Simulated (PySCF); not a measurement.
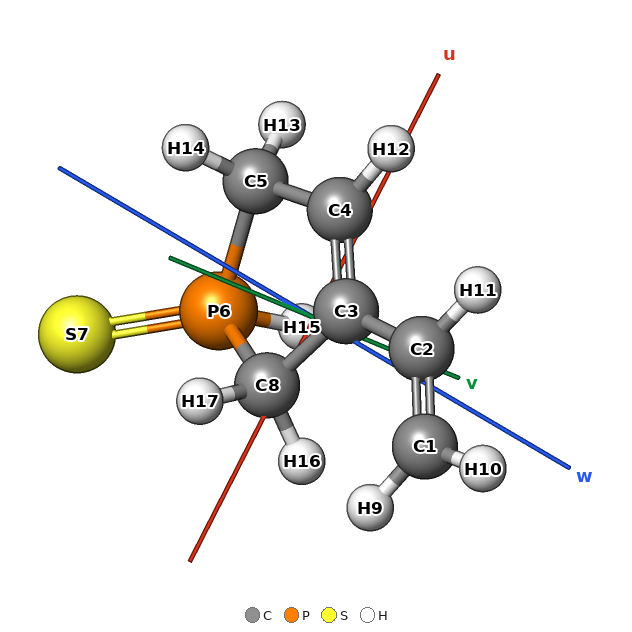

The lines u, v and w are the principal axes of the static dipole polarisability. Computed geometry: GFN2-xTB optimisation. No frequency run is at hand to confirm it as a minimum. Computed with B3LYP/def2-SVPD (PySCF 2.14.0).

### Along which axis is the molecule most polarisable, and along which least?

Most along w (nearly parallel to the C2–C3 bond), least along v.

### Give the three principal values.

u 119.4, v 83.3, w 160.9 bohr³; mean 121.2, anisotropy 67.3 bohr³.

The geometry is semi-empirical. Around P such bond lengths and angles can be off by a tenth of an ångström or more and by several degrees, and values that hang on the shape move with them.

The TDDFT B3LYP/def2-SVPD run behind this (17 atoms in its input) needed 50 s of wall time on one thread of Arm Neoverse V1, with a peak memory of 1 GiB. The host was shared with other jobs, which can slow a run.
